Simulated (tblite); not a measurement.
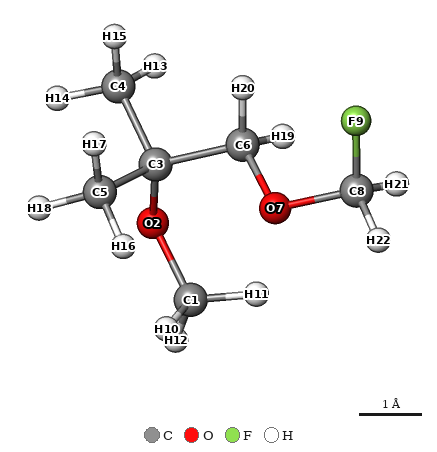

C6H13FO2, before the relaxation. A ball-and-stick model, seen at a tilt.

These are results of GFN2-xTB geometry optimisation, gas phase (tblite), not measurements.

```xyz
22

C    -1.0577   -1.4114   -1.2836
O    -1.1543    0.0113   -1.2307
C    -0.6003    0.6366   -0.0407
C    -0.7250    2.1528   -0.3494
C    -1.4718    0.3192    1.1937
C     0.8817    0.3071    0.1849
O     1.0548   -1.0029    0.7279
C     2.4324   -1.3183    0.9102
F     2.9643   -0.4277    1.7716
H    -1.4989   -1.8862   -0.3940
H    -0.0360   -1.7318   -1.4367
H    -1.6461   -1.7414   -2.1507
H    -0.1508    2.4118   -1.2235
H    -1.7592    2.4235   -0.5541
H    -0.3701    2.7630    0.4982
H    -1.4176   -0.7337    1.4805
H    -1.1562    0.9148    2.0572
H    -2.5284    0.5270    0.9851
H     1.4280    0.3714   -0.7584
H     1.3242    1.0312    0.8970
H     2.9658   -1.2786   -0.0390
H     2.5110   -2.3182    1.3440
```

Question: What does the optimiser find from here?

Answer: The largest move after the best rigid fit is that of H10, 0.66 Å. Largest moves by element: H 0.66 Å, F 0.22 Å, C 0.18 Å, O 0.11 Å. Among the contacts that change: O7–C8 1.425 → 1.360 Å, O2–C3 1.454 → 1.421 Å, C8–F9 1.348 → 1.380 Å, C3–C4 1.552 → 1.533 Å. Bond angles that change, for instance: F9–C8–H21 109.8° → 105.4°, H16–C5–H18 106.3° → 109.6°, O7–C8–F9 108.5° → 111.5°. After 109 geometry steps the energy has fallen by 4.52 kcal/mol.

Final geometry:

```xyz
22

C    -1.2308   -1.3871   -1.2418
O    -1.0526    0.0107   -1.2636
C    -0.5740    0.6317   -0.0782
C    -0.7324    2.1315   -0.3524
C    -1.3692    0.2359    1.1680
C     0.9276    0.3386    0.1347
O     1.1333   -0.9677    0.6691
C     2.4369   -1.2615    0.9244
F     2.9290   -0.5099    1.9721
H    -2.0846   -1.6769   -0.6206
H    -0.3387   -1.9086   -0.8889
H    -1.4334   -1.6702   -2.2741
H    -0.1740    2.4013   -1.2441
H    -1.7813    2.3528   -0.5257
H    -0.3769    2.7206    0.4874
H    -1.1703   -0.7974    1.4354
H    -1.0781    0.8689    2.0014
H    -2.4322    0.3653    0.9798
H     1.4494    0.4248   -0.8286
H     1.3393    1.0799    0.8289
H     3.1084   -1.0522    0.0730
H     2.4944   -2.3110    1.2334
```

The end point in the same view:

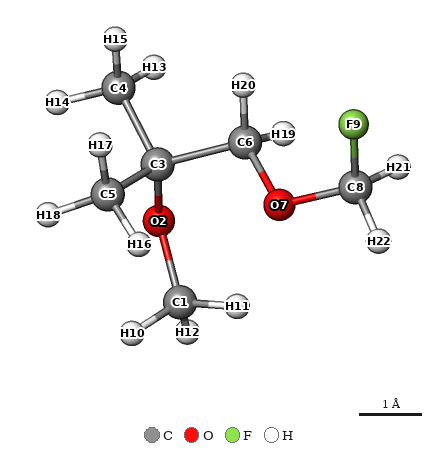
